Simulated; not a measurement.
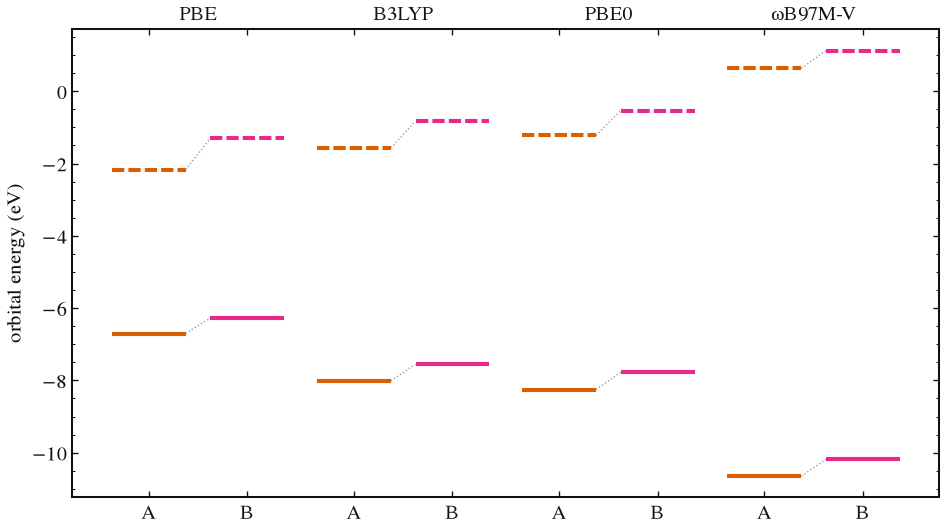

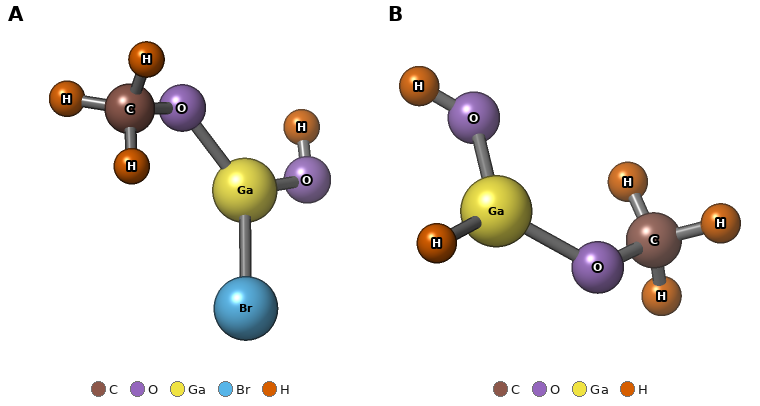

One change: A, CH₄BrGaO₂ (SMILES C[O][Ga]([OH])[Br]), becomes B, CH₅GaO₂ (SMILES C[O][GaH][OH]). Br on Ga is replaced by H. HOMO (solid) and LUMO (dashed) computed in def2-TZVPP at PBE0-D4/def2-TZVP geometries, both minima by their frequencies, gas phase. Empty levels above zero depend strongly on the basis.

### What does the change do to HOMO and LUMO?

PBE: the HOMO rises by 0.43 eV, the LUMO rises by 0.87 eV, and the separation goes from 4.54 to 4.97 eV. B3LYP: the HOMO rises by 0.47 eV, the LUMO rises by 0.74 eV, and the separation goes from 6.45 to 6.72 eV. PBE0: the HOMO rises by 0.48 eV, the LUMO rises by 0.69 eV, and the separation goes from 7.03 to 7.24 eV. ωB97M-V: the HOMO rises by 0.47 eV, the LUMO rises by 0.49 eV, and the separation goes from 11.29 to 11.31 eV.

### Do the functionals agree on the effect?

They agree on the direction for both levels; the HOMO shift lies between 0.43 and 0.48 eV and the LUMO shift between 0.49 and 0.87 eV, while the separations themselves differ by up to 6.8 eV between functionals.

Note: one conformer of each flexible molecule.
